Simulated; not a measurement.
# AlZn radical: the potential curve near its minimum, part 2 of 2

The task, for AlZn radical: the potential curve near its minimum. Spin multiplicity 2.

Gaussian bases.

### Step 21. Bond length 3.1031 Å, PBE-D4/def2-QZVPP

The input, input.yaml:

```yaml
crystal:
  periodic: [false, false, false]
  atoms:
    - { symbol: Al, position_ang: [0.0, 0.0, 0.0] }
    - { symbol: Zn, position_ang: [0.0, 0.0, 3.1031] }
magnetization:
  spin_polarized: true
  initial_magnetization: 1
basis:
  gaussian: { orbitals: def2-QZVPP.json }
hamiltonian:
  xc: pbe
  dispersion: d4
```

Launch:

```bash
$ dft run input.yaml --threads 4 --pin off --max-ram 10240MiB --backend cpu --events-out ev --progress --plain --runs-dir out
```

Log, shortened:

```text
Warning: RAYON_NUM_THREADS=4 ignored (pool sized by the plan → 4); use --threads N
[...]
Functional definition: PBE
[...]
906 factors; their error is unknown
[...]
mean field -55005.69818307 eV, -2021.4221240265 hartree, gradient 1.2e-6 eV, S^2 0.755693; 7 other end points of the search recorded, 0 dependent functions left out
reference -55005.69822272 eV, -2021.4221254835 hartree; 22, 21 occupied and 148, 149 virtual orbitals, 906 factors
Total energy: -55005.76610254 eV, -2021.4246200210 hartree
```

Run time: 8.3 s. Hardware: 4 threads of Arm Neoverse V1, shared host; peak memory 0.4 GiB.

### Step 22. Bond length 2.3954 Å, r2SCAN-D4/def2-QZVPP

The input, input.yaml:

```yaml
crystal:
  periodic: [false, false, false]
  atoms:
    - { symbol: Al, position_ang: [0.0, 0.0, 0.0] }
    - { symbol: Zn, position_ang: [0.0, 0.0, 2.3954] }
magnetization:
  spin_polarized: true
  initial_magnetization: 1
basis:
  gaussian: { orbitals: def2-QZVPP.json }
hamiltonian:
  xc: r2scan
  dispersion: d4
```

Launch:

```bash
$ dft run input.yaml --threads 4 --pin off --max-ram 10240MiB --backend cpu --events-out ev --progress --plain --runs-dir out
```

Log, shortened:

```text
Warning: RAYON_NUM_THREADS=4 ignored (pool sized by the plan → 4); use --threads N
[...]
Functional definition: r2SCAN
[...]
906 factors; their error is unknown
[...]
mean field -55015.13517425 eV, -2021.7689270558 hartree, gradient 3.1e-5 eV, S^2 0.761326; 9 other end points of the search recorded, 0 dependent functions left out
reference -55015.13519881 eV, -2021.7689279584 hartree; 22, 21 occupied and 148, 149 virtual orbitals, 906 factors
Total energy: -55015.14238724 eV, -2021.7691921282 hartree
```

It took 15 s on 4 threads of Arm Neoverse V1, shared host; peak memory 0.41 GiB.

### Step 23. Bond length 2.5043 Å, r2SCAN-D4/def2-QZVPP

Changes to input.yaml since step 22:

```diff
@@ -4,3 +4,3 @@
     - { symbol: Al, position_ang: [0.0, 0.0, 0.0] }
-    - { symbol: Zn, position_ang: [0.0, 0.0, 2.3954] }
+    - { symbol: Zn, position_ang: [0.0, 0.0, 2.5043] }
 magnetization:
```

Launch:

```bash
$ dft run input.yaml --threads 4 --pin off --max-ram 10240MiB --backend cpu --events-out ev --progress --plain --runs-dir out
```

Log, shortened:

```text
Warning: RAYON_NUM_THREADS=4 ignored (pool sized by the plan → 4); use --threads N
[...]
[... 1 set-up line as earlier in the session ...]
[...]
906 factors; their error is unknown
[...]
mean field -55015.20632397 eV, -2021.7715417599 hartree, gradient 1.0e-5 eV, S^2 0.761939; 8 other end points of the search recorded, 0 dependent functions left out
reference -55015.20634859 eV, -2021.7715426644 hartree; 22, 21 occupied and 148, 149 virtual orbitals, 906 factors
Total energy: -55015.21402593 eV, -2021.7718248017 hartree
```

It took 14 s on 4 threads of Arm Neoverse V1, shared host; peak memory 0.4 GiB.

### Step 24. Bond length 2.5995 Å, r2SCAN-D4/def2-QZVPP

Changes to input.yaml since step 23:

```diff
@@ -4,3 +4,3 @@
     - { symbol: Al, position_ang: [0.0, 0.0, 0.0] }
-    - { symbol: Zn, position_ang: [0.0, 0.0, 2.5043] }
+    - { symbol: Zn, position_ang: [0.0, 0.0, 2.5995] }
 magnetization:
```

Launch:

```bash
$ dft run input.yaml --threads 4 --pin off --max-ram 10240MiB --backend cpu --events-out ev --progress --plain --runs-dir out
```

Log, shortened:

```text
Warning: RAYON_NUM_THREADS=4 ignored (pool sized by the plan → 4); use --threads N
[...]
[... 1 set-up line as earlier in the session ...]
[...]
906 factors; their error is unknown
[...]
mean field -55015.22609507 eV, -2021.7722683343 hartree, gradient 7.7e-6 eV, S^2 0.762401; 9 other end points of the search recorded, 0 dependent functions left out
reference -55015.22611973 eV, -2021.7722692405 hartree; 22, 21 occupied and 148, 149 virtual orbitals, 906 factors
Total energy: -55015.23486650 eV, -2021.7725906783 hartree
```

Run time: 16 s. Hardware: 4 threads of Arm Neoverse V1, shared host; peak memory 0.41 GiB.

### Step 25. Bond length 2.6676 Å, r2SCAN-D4/def2-QZVPP

Changes to input.yaml since step 24:

```diff
@@ -4,3 +4,3 @@
     - { symbol: Al, position_ang: [0.0, 0.0, 0.0] }
-    - { symbol: Zn, position_ang: [0.0, 0.0, 2.5995] }
+    - { symbol: Zn, position_ang: [0.0, 0.0, 2.6676] }
 magnetization:
```

Launch:

```bash
$ dft run input.yaml --threads 4 --pin off --max-ram 10240MiB --backend cpu --events-out ev --progress --plain --runs-dir out
```

Log, shortened:

```text
Warning: RAYON_NUM_THREADS=4 ignored (pool sized by the plan → 4); use --threads N
[...]
[... 1 set-up line as earlier in the session ...]
[...]
906 factors; their error is unknown
[...]
mean field -55015.22330604 eV, -2021.7721658394 hartree, gradient 1.0e-5 eV, S^2 0.762650; 9 other end points of the search recorded, 0 dependent functions left out
reference -55015.22333073 eV, -2021.7721667468 hartree; 22, 21 occupied and 148, 149 virtual orbitals, 906 factors
Total energy: -55015.23321478 eV, -2021.7725299788 hartree
```

It took 15 s on 4 threads of Arm Neoverse V1, shared host; peak memory 0.4 GiB.

### Step 26. Bond length 2.722 Å, r2SCAN-D4/def2-QZVPP

Changes to input.yaml since step 25:

```diff
@@ -4,3 +4,3 @@
     - { symbol: Al, position_ang: [0.0, 0.0, 0.0] }
-    - { symbol: Zn, position_ang: [0.0, 0.0, 2.6676] }
+    - { symbol: Zn, position_ang: [0.0, 0.0, 2.722] }
 magnetization:
```

Launch:

```bash
$ dft run input.yaml --threads 4 --pin off --max-ram 10240MiB --backend cpu --events-out ev --progress --plain --runs-dir out
```

Log, shortened:

```text
Warning: RAYON_NUM_THREADS=4 ignored (pool sized by the plan → 4); use --threads N
[...]
[... 1 set-up line as earlier in the session ...]
[...]
906 factors; their error is unknown
[...]
mean field -55015.21367088 eV, -2021.7718117538 hartree, gradient 6.6e-6 eV, S^2 0.762793; 9 other end points of the search recorded, 0 dependent functions left out
reference -55015.21369560 eV, -2021.7718126620 hartree; 22, 21 occupied and 148, 149 virtual orbitals, 906 factors
Total energy: -55015.22433012 eV, -2021.7722034736 hartree
```

Run time: 15 s. Hardware: 4 threads of Arm Neoverse V1, shared host; peak memory 0.4 GiB.

### Step 27. Bond length 2.7901 Å, r2SCAN-D4/def2-QZVPP

Changes to input.yaml since step 26:

```diff
@@ -4,3 +4,3 @@
     - { symbol: Al, position_ang: [0.0, 0.0, 0.0] }
-    - { symbol: Zn, position_ang: [0.0, 0.0, 2.722] }
+    - { symbol: Zn, position_ang: [0.0, 0.0, 2.7901] }
 magnetization:
```

Launch:

```bash
$ dft run input.yaml --threads 4 --pin off --max-ram 10240MiB --backend cpu --events-out ev --progress --plain --runs-dir out
```

Log, shortened:

```text
Warning: RAYON_NUM_THREADS=4 ignored (pool sized by the plan → 4); use --threads N
[...]
[... 1 set-up line as earlier in the session ...]
[...]
906 factors; their error is unknown
[...]
mean field -55015.19474722 eV, -2021.7711163221 hartree, gradient 1.2e-5 eV, S^2 0.762903; 9 other end points of the search recorded, 0 dependent functions left out
reference -55015.19477196 eV, -2021.7711172311 hartree; 22, 21 occupied and 148, 149 virtual orbitals, 906 factors
Total energy: -55015.20586930 eV, -2021.7715250509 hartree
```

It took 14 s on 4 threads of Arm Neoverse V1, shared host; peak memory 0.4 GiB.

### Step 28. Bond length 2.8717 Å, r2SCAN-D4/def2-QZVPP

Changes to input.yaml since step 27:

```diff
@@ -4,3 +4,3 @@
     - { symbol: Al, position_ang: [0.0, 0.0, 0.0] }
-    - { symbol: Zn, position_ang: [0.0, 0.0, 2.7901] }
+    - { symbol: Zn, position_ang: [0.0, 0.0, 2.8717] }
 magnetization:
```

Launch:

```bash
$ dft run input.yaml --threads 4 --pin off --max-ram 10240MiB --backend cpu --events-out ev --progress --plain --runs-dir out
```

Log, shortened:

```text
Warning: RAYON_NUM_THREADS=4 ignored (pool sized by the plan → 4); use --threads N
[...]
[... 1 set-up line as earlier in the session ...]
[...]
906 factors; their error is unknown
[...]
mean field -55015.16506961 eV, -2021.7700256898 hartree, gradient 1.1e-5 eV, S^2 0.762947; 9 other end points of the search recorded, 0 dependent functions left out
reference -55015.16509436 eV, -2021.7700265995 hartree; 22, 21 occupied and 148, 149 virtual orbitals, 906 factors
Total energy: -55015.17641051 eV, -2021.7704424602 hartree
```

Run time: 19 s. Hardware: 4 threads of Arm Neoverse V1, shared host; peak memory 0.44 GiB.

### Step 29. Bond length 2.967 Å, r2SCAN-D4/def2-QZVPP

Changes to input.yaml since step 28:

```diff
@@ -4,3 +4,3 @@
     - { symbol: Al, position_ang: [0.0, 0.0, 0.0] }
-    - { symbol: Zn, position_ang: [0.0, 0.0, 2.8717] }
+    - { symbol: Zn, position_ang: [0.0, 0.0, 2.967] }
 magnetization:
```

Launch:

```bash
$ dft run input.yaml --threads 4 --pin off --max-ram 10240MiB --backend cpu --events-out ev --progress --plain --runs-dir out
```

Log, shortened:

```text
Warning: RAYON_NUM_THREADS=4 ignored (pool sized by the plan → 4); use --threads N
[...]
[... 1 set-up line as earlier in the session ...]
[...]
906 factors; their error is unknown
[...]
mean field -55015.12466190 eV, -2021.7685407340 hartree, gradient 6.4e-6 eV, S^2 0.762913; 10 other end points of the search recorded, 0 dependent functions left out
reference -55015.12468667 eV, -2021.7685416444 hartree; 22, 21 occupied and 148, 149 virtual orbitals, 906 factors
Total energy: -55015.13636063 eV, -2021.7689706545 hartree
```

Wall time 19 s (4 threads of Arm Neoverse V1, shared host); peak memory 0.43 GiB.

### Step 30. Bond length 3.1031 Å, r2SCAN-D4/def2-QZVPP

Changes to input.yaml since step 29:

```diff
@@ -4,3 +4,3 @@
     - { symbol: Al, position_ang: [0.0, 0.0, 0.0] }
-    - { symbol: Zn, position_ang: [0.0, 0.0, 2.967] }
+    - { symbol: Zn, position_ang: [0.0, 0.0, 3.1031] }
 magnetization:
```

Launch:

```bash
$ dft run input.yaml --threads 4 --pin off --max-ram 10240MiB --backend cpu --events-out ev --progress --plain --runs-dir out
```

Log, shortened:

```text
Warning: RAYON_NUM_THREADS=4 ignored (pool sized by the plan → 4); use --threads N
[...]
[... 1 set-up line as earlier in the session ...]
[...]
906 factors; their error is unknown
[...]
mean field -55015.06289219 eV, -2021.7662707392 hartree, gradient 7.4e-6 eV, S^2 0.762790; 10 other end points of the search recorded, 0 dependent functions left out
reference -55015.06291699 eV, -2021.7662716502 hartree; 22, 21 occupied and 148, 149 virtual orbitals, 906 factors
Total energy: -55015.07507347 eV, -2021.7667183928 hartree
```

Run time: 19 s. Hardware: 4 threads of Arm Neoverse V1, shared host; peak memory 0.43 GiB.

### Step 31. Bond length 2.3954 Å, B3LYP-D4/def2-QZVPP

The input, input.yaml:

```yaml
crystal:
  periodic: [false, false, false]
  atoms:
    - { symbol: Al, position_ang: [0.0, 0.0, 0.0] }
    - { symbol: Zn, position_ang: [0.0, 0.0, 2.3954] }
magnetization:
  spin_polarized: true
  initial_magnetization: 1
basis:
  gaussian: { orbitals: def2-QZVPP.json }
hamiltonian:
  xc: { name: B3LYP }
  dispersion: d4
```

Launch:

```bash
$ dft run input.yaml --threads 4 --pin off --max-ram 10240MiB --backend cpu --events-out ev --progress --plain --runs-dir out
```

Log, shortened:

```text
Warning: RAYON_NUM_THREADS=4 ignored (pool sized by the plan → 4); use --threads N
[...]
Functional definition: B3LYP
[...]
1021 factors; their error is unknown
[...]
mean field -55018.53100650 eV, -2021.8937215893 hartree, gradient 2.9e-6 eV, S^2 0.754124; 8 other end points of the search recorded, 0 dependent functions left out
reference -55018.53118797 eV, -2021.8937282580 hartree; 22, 21 occupied and 148, 149 virtual orbitals, 1021 factors
Total energy: -55018.60222147 eV, -2021.8963386911 hartree
```

It took 8.9 s on 4 threads of Arm Neoverse V1, shared host; peak memory 0.48 GiB.

### Step 32. Bond length 2.5043 Å, B3LYP-D4/def2-QZVPP

Changes to input.yaml since step 31:

```diff
@@ -4,3 +4,3 @@
     - { symbol: Al, position_ang: [0.0, 0.0, 0.0] }
-    - { symbol: Zn, position_ang: [0.0, 0.0, 2.3954] }
+    - { symbol: Zn, position_ang: [0.0, 0.0, 2.5043] }
 magnetization:
```

Launch:

```bash
$ dft run input.yaml --threads 4 --pin off --max-ram 10240MiB --backend cpu --events-out ev --progress --plain --runs-dir out
```

Log, shortened:

```text
Warning: RAYON_NUM_THREADS=4 ignored (pool sized by the plan → 4); use --threads N
[...]
[... 1 set-up line as earlier in the session ...]
[...]
1021 factors; their error is unknown
[...]
mean field -55018.63266232 eV, -2021.8974573717 hartree, gradient 3.4e-6 eV, S^2 0.754266; 6 other end points of the search recorded, 0 dependent functions left out
reference -55018.63284519 eV, -2021.8974640920 hartree; 22, 21 occupied and 148, 149 virtual orbitals, 1021 factors
Total energy: -55018.70848303 eV, -2021.9002437314 hartree
```

Wall time 8.7 s (4 threads of Arm Neoverse V1, shared host); peak memory 0.49 GiB.

### Step 33. Bond length 2.5995 Å, B3LYP-D4/def2-QZVPP

Changes to input.yaml since step 32:

```diff
@@ -4,3 +4,3 @@
     - { symbol: Al, position_ang: [0.0, 0.0, 0.0] }
-    - { symbol: Zn, position_ang: [0.0, 0.0, 2.5043] }
+    - { symbol: Zn, position_ang: [0.0, 0.0, 2.5995] }
 magnetization:
```

Launch:

```bash
$ dft run input.yaml --threads 4 --pin off --max-ram 10240MiB --backend cpu --events-out ev --progress --plain --runs-dir out
```

Log, shortened:

```text
Warning: RAYON_NUM_THREADS=4 ignored (pool sized by the plan → 4); use --threads N
[...]
[... 1 set-up line as earlier in the session ...]
[...]
1021 factors; their error is unknown
[...]
mean field -55018.67901558 eV, -2021.8991608225 hartree, gradient 7.6e-6 eV, S^2 0.754385; 6 other end points of the search recorded, 0 dependent functions left out
reference -55018.67919972 eV, -2021.8991675896 hartree; 22, 21 occupied and 148, 149 virtual orbitals, 1021 factors
Total energy: -55018.76508302 eV, -2021.9023237424 hartree
```

It took 8.8 s on 4 threads of Arm Neoverse V1, shared host; peak memory 0.47 GiB.

### Step 34. Bond length 2.6676 Å, B3LYP-D4/def2-QZVPP

Changes to input.yaml since step 33:

```diff
@@ -4,3 +4,3 @@
     - { symbol: Al, position_ang: [0.0, 0.0, 0.0] }
-    - { symbol: Zn, position_ang: [0.0, 0.0, 2.5995] }
+    - { symbol: Zn, position_ang: [0.0, 0.0, 2.6676] }
 magnetization:
```

Launch:

```bash
$ dft run input.yaml --threads 4 --pin off --max-ram 10240MiB --backend cpu --events-out ev --progress --plain --runs-dir out
```

Log, shortened:

```text
Warning: RAYON_NUM_THREADS=4 ignored (pool sized by the plan → 4); use --threads N
[...]
[... 1 set-up line as earlier in the session ...]
[...]
1021 factors; their error is unknown
[...]
mean field -55018.69509456 eV, -2021.8997517140 hartree, gradient 1.6e-5 eV, S^2 0.754463; 6 other end points of the search recorded, 0 dependent functions left out
reference -55018.69527964 eV, -2021.8997585156 hartree; 22, 21 occupied and 148, 149 virtual orbitals, 1021 factors
Total energy: -55018.79204499 eV, -2021.9033145765 hartree
```

It took 8.7 s on 4 threads of Arm Neoverse V1, shared host; peak memory 0.47 GiB.

### Step 35. Bond length 2.722 Å, B3LYP-D4/def2-QZVPP

Changes to input.yaml since step 34:

```diff
@@ -4,3 +4,3 @@
     - { symbol: Al, position_ang: [0.0, 0.0, 0.0] }
-    - { symbol: Zn, position_ang: [0.0, 0.0, 2.6676] }
+    - { symbol: Zn, position_ang: [0.0, 0.0, 2.722] }
 magnetization:
```

Launch:

```bash
$ dft run input.yaml --threads 4 --pin off --max-ram 10240MiB --backend cpu --events-out ev --progress --plain --runs-dir out
```

Log, shortened:

```text
Warning: RAYON_NUM_THREADS=4 ignored (pool sized by the plan → 4); use --threads N
[...]
[... 1 set-up line as earlier in the session ...]
[...]
1021 factors; their error is unknown
[...]
mean field -55018.70037749 eV, -2021.8999458581 hartree, gradient 1.5e-5 eV, S^2 0.754519; 6 other end points of the search recorded, 0 dependent functions left out
reference -55018.70056333 eV, -2021.8999526878 hartree; 22, 21 occupied and 148, 149 virtual orbitals, 1021 factors
Total energy: -55018.80439443 eV, -2021.9037684104 hartree
```

It took 11 s on 4 threads of Arm Neoverse V1, shared host; peak memory 0.62 GiB.

### Step 36. Bond length 2.7901 Å, B3LYP-D4/def2-QZVPP

Changes to input.yaml since step 35:

```diff
@@ -4,3 +4,3 @@
     - { symbol: Al, position_ang: [0.0, 0.0, 0.0] }
-    - { symbol: Zn, position_ang: [0.0, 0.0, 2.722] }
+    - { symbol: Zn, position_ang: [0.0, 0.0, 2.7901] }
 magnetization:
```

Launch:

```bash
$ dft run input.yaml --threads 4 --pin off --max-ram 10240MiB --backend cpu --events-out ev --progress --plain --runs-dir out
```

Log, shortened:

```text
Warning: RAYON_NUM_THREADS=4 ignored (pool sized by the plan → 4); use --threads N
[...]
[... 1 set-up line as earlier in the session ...]
[...]
1021 factors; their error is unknown
[...]
mean field -55018.69985784 eV, -2021.8999267615 hartree, gradient 3.7e-6 eV, S^2 0.754580; 6 other end points of the search recorded, 0 dependent functions left out
reference -55018.70004467 eV, -2021.8999336273 hartree; 22, 21 occupied and 148, 149 virtual orbitals, 1021 factors
Total energy: -55018.80797294 eV, -2021.9038999180 hartree
```

Wall time 11 s (4 threads of Arm Neoverse V1, shared host); peak memory 0.62 GiB.

### Step 37. Bond length 2.8717 Å, B3LYP-D4/def2-QZVPP

Changes to input.yaml since step 36:

```diff
@@ -4,3 +4,3 @@
     - { symbol: Al, position_ang: [0.0, 0.0, 0.0] }
-    - { symbol: Zn, position_ang: [0.0, 0.0, 2.7901] }
+    - { symbol: Zn, position_ang: [0.0, 0.0, 2.8717] }
 magnetization:
```

Launch:

```bash
$ dft run input.yaml --threads 4 --pin off --max-ram 10240MiB --backend cpu --events-out ev --progress --plain --runs-dir out
```

Log, shortened:

```text
Warning: RAYON_NUM_THREADS=4 ignored (pool sized by the plan → 4); use --threads N
[...]
[... 1 set-up line as earlier in the session ...]
[...]
1021 factors; their error is unknown
[...]
mean field -55018.69168283 eV, -2021.8996263352 hartree, gradient 5.0e-6 eV, S^2 0.754640; 6 other end points of the search recorded, 0 dependent functions left out
reference -55018.69187085 eV, -2021.8996332448 hartree; 22, 21 occupied and 148, 149 virtual orbitals, 1021 factors
Total energy: -55018.80132168 eV, -2021.9036554887 hartree
```

It took 11 s on 4 threads of Arm Neoverse V1, shared host; peak memory 0.62 GiB.

### Step 38. Bond length 2.967 Å, B3LYP-D4/def2-QZVPP

Changes to input.yaml since step 37:

```diff
@@ -4,3 +4,3 @@
     - { symbol: Al, position_ang: [0.0, 0.0, 0.0] }
-    - { symbol: Zn, position_ang: [0.0, 0.0, 2.8717] }
+    - { symbol: Zn, position_ang: [0.0, 0.0, 2.967] }
 magnetization:
```

Launch:

```bash
$ dft run input.yaml --threads 4 --pin off --max-ram 10240MiB --backend cpu --events-out ev --progress --plain --runs-dir out
```

Log, shortened:

```text
Warning: RAYON_NUM_THREADS=4 ignored (pool sized by the plan → 4); use --threads N
[...]
[... 1 set-up line as earlier in the session ...]
[...]
1021 factors; their error is unknown
[...]
mean field -55018.67539734 eV, -2021.8990278546 hartree, gradient 5.2e-6 eV, S^2 0.754693; 6 other end points of the search recorded, 0 dependent functions left out
reference -55018.67558678 eV, -2021.8990348163 hartree; 22, 21 occupied and 148, 149 virtual orbitals, 1021 factors
Total energy: -55018.78762248 eV, -2021.9031520523 hartree
```

Wall time 11 s (4 threads of Arm Neoverse V1, shared host); peak memory 0.62 GiB.

### Step 39. Bond length 3.1031 Å, B3LYP-D4/def2-QZVPP

Changes to input.yaml since step 38:

```diff
@@ -4,3 +4,3 @@
     - { symbol: Al, position_ang: [0.0, 0.0, 0.0] }
-    - { symbol: Zn, position_ang: [0.0, 0.0, 2.967] }
+    - { symbol: Zn, position_ang: [0.0, 0.0, 3.1031] }
 magnetization:
```

Launch:

```bash
$ dft run input.yaml --threads 4 --pin off --max-ram 10240MiB --backend cpu --events-out ev --progress --plain --runs-dir out
```

Log, shortened:

```text
Warning: RAYON_NUM_THREADS=4 ignored (pool sized by the plan → 4); use --threads N
[...]
[... 1 set-up line as earlier in the session ...]
[...]
1021 factors; their error is unknown
[...]
mean field -55018.64576931 eV, -2021.8979390447 hartree, gradient 2.2e-6 eV, S^2 0.754742; 6 other end points of the search recorded, 0 dependent functions left out
reference -55018.64596083 eV, -2021.8979460830 hartree; 22, 21 occupied and 148, 149 virtual orbitals, 1021 factors
Total energy: -55018.76099263 eV, -2021.9021734235 hartree
```

Wall time 12 s (4 threads of Arm Neoverse V1, shared host); peak memory 0.62 GiB.

### Step 40. Geometries side by side

| level | Al1–Zn2 (Å) | rotational constants (MHz) | dipole (D) | CPU time |
| --- | --- | --- | --- | --- |
| PBE0-D4/def2-TZVPP | 2.7220 | 3594.9 | 0.80 | 52 s |

Constants are for the commonest isotopes at the equilibrium geometry; times are CPU times of the relaxations.

### Step 41. All points

Energy above each level's lowest point, in eV:

```
bond length (Å)  PBE0-D4/def2-QZVPP  PBE-D4/def2-QZVPP  r2SCAN-D4/def2-QZVPP  B3LYP-D4/def2-QZVPP
         2.3954              0.1606             0.1347                0.0925               0.2058
         2.5043              0.0632             0.0474                0.0208               0.0995
         2.5995              0.0191             0.0108                0.0000               0.0429
         2.6676              0.0036             0.0000                0.0017               0.0159
          2.722              0.0000             0.0001                0.0105               0.0036
         2.7901              0.0053             0.0103                0.0290               0.0000
         2.8717              0.0214             0.0323                0.0585               0.0067
          2.967              0.0468             0.0643                0.0985               0.0204
         3.1031              0.0900             0.1163                0.1598               0.0470
```

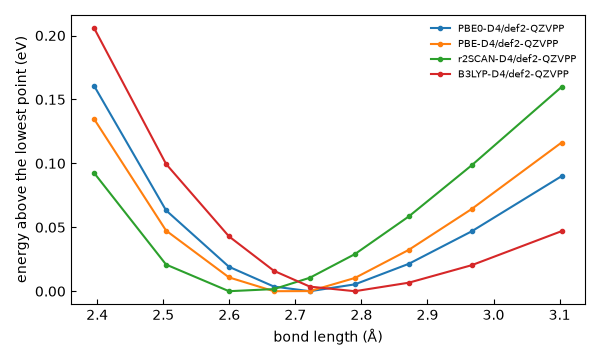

The curves; lines join the points.

From a polynomial through each level's points:

```csv
level,re (Å),ωe (cm⁻¹),CPU time of the points
PBE0-D4/def2-QZVPP,2.7217,183,5.1 min
PBE-D4/def2-QZVPP,2.6935,190,3.2 min
r2SCAN-D4/def2-QZVPP,2.6233,193,9.3 min
B3LYP-D4/def2-QZVPP,2.7806,179,5.9 min
```

### Step 42. Summary of results

This closing draws on all 2 parts.

| quantity | value |
| --- | --- |
| Al1–Zn2 at PBE0-D4/def2-TZVPP | 2.722 Å |
| re, B3LYP-D4/def2-QZVPP | 2.7806 Å |
| ωe, B3LYP-D4/def2-QZVPP | 179 cm⁻¹ |

**Reading.** The minimum moves by 0.157 Å and the harmonic frequency by 15 cm⁻¹ across the levels.
